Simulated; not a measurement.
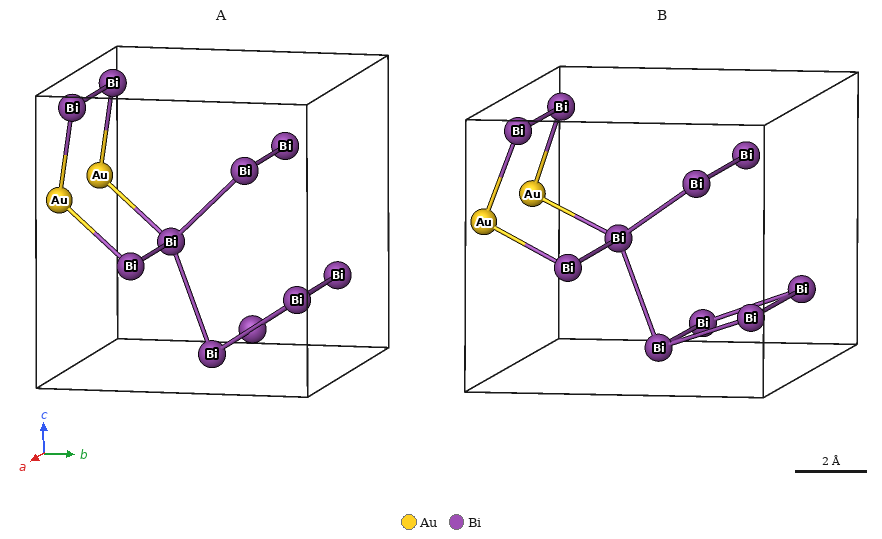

Two geometries of a crystal of Bi₅Au (a generated structure, set up in P1) (coarse preliminary run), drawn at one scale. One is the start of a relaxation, the other its converged end. The picture is a ball-and-stick view of the cell of the calculation, seen slightly off an axis.

Method: DFT PBE, scalar-relativistic, plane waves, PAW. Set-up: plane-wave cutoff 420 eV; k-point mesh 4 × 3 × 3; occupations gaussian; smearing width 0.1 eV; no spin polarisation; cell and atoms relaxed; force threshold 0.04 eV/Å; at most 25 steps.

> Which one is relaxed?

Structure B is the relaxed one. Case: elements placed on the bcc lattice with like neighbours, relaxed further on a centred mesh. The largest move relative to the cell is that of a Bi atom, 0.40 Å along [−3 2 −1]. By element the largest moves are Bi 0.40 Å, Au 0.30 Å. Cell: a 6.361 → 6.711 Å (+5.5 %), b 7.668 → 8.429 Å (+9.9 %), c 8.507 → 7.912 Å (−7.0 %), α 91.3° → 90.5°, β 89.6° → 90.5°, γ 108.1° → 111.5°. Volume +5.6 %. Some distances before and after: Bi–Bi 3.180 → 3.627 Å, Bi–Bi 3.180 → 3.595 Å, Bi–Bi 3.353 → 3.154 Å, Bi–Bi 3.351 → 3.219 Å. Bond angles that change, for instance: Bi–Au–Bi 114.1° → 90.8°, Au–Bi–Bi 99.4° → 122.0°, Bi–Au–Bi 114.0° → 92.1°. The space group stays P1 (No. 1). After 18 accepted moves (21 points after the start) the energy has fallen by 0.483 eV per cell of the calculation. The largest force component goes from 0.14 to 0.025 eV/Å. Pressure: 0.71 GPa at the start and 0.00 GPa at the end. The line search rejected the trial steps at points 13, 15 of the run, counted from 0. At 1 point the geometry stayed and the basis and grid were re-selected for the new cell (energy shift of 8.4 meV per cell of the calculation at most each time).

Run time: the PBE cell relaxation behind this (12 atoms in its input) took 5.2 min on 4 threads of Intel Xeon 6975P-C (Granite Rapids), with a peak memory of 1.7 GiB. The command was `dft run input.yaml --threads 4 --pin off --max-ram 9216MiB --backend cpu --events-out ev --progress --plain --runs-dir out`. The host was shared, and the program was a development build.
